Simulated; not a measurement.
# Ba on Rh(111): the work function

The potential energy of an electron, averaged over planes parallel to the surface, for a clean slab of Rh(111) and one with Ba on its upper face (PBE). Zero is each slab's Fermi level.

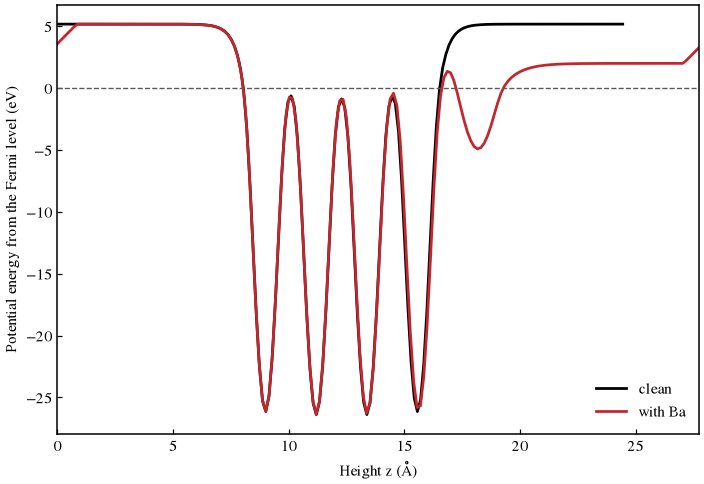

There is one Ba atom to 25.0 Å² of surface. Ba lowers the work function of the covered face from 5.17 to 2.00 eV; the bare lower face of the same slab stays at 5.16 eV. A drop means that the layer carries a dipole with its positive end outwards, of 0.44 e Å for each adsorbate. The slopes at the cell's edges are the counter-step of the dipole correction.

Unless a measurement is named, the values are calculated.

Wall times of the underlying runs (PBE, cutoff 420 eV), all on 4 threads of Arm Neoverse V1, shared host:

| run | formula | atoms | k-mesh | wall time |
| --- | --- | --- | --- | --- |
| relaxation of atoms | Rh | 4 | 12×12×1 | 9.5 s |
| relaxation of atoms and DOS | BaRh16 | 17 | 6×6×1 | 4.4 min |
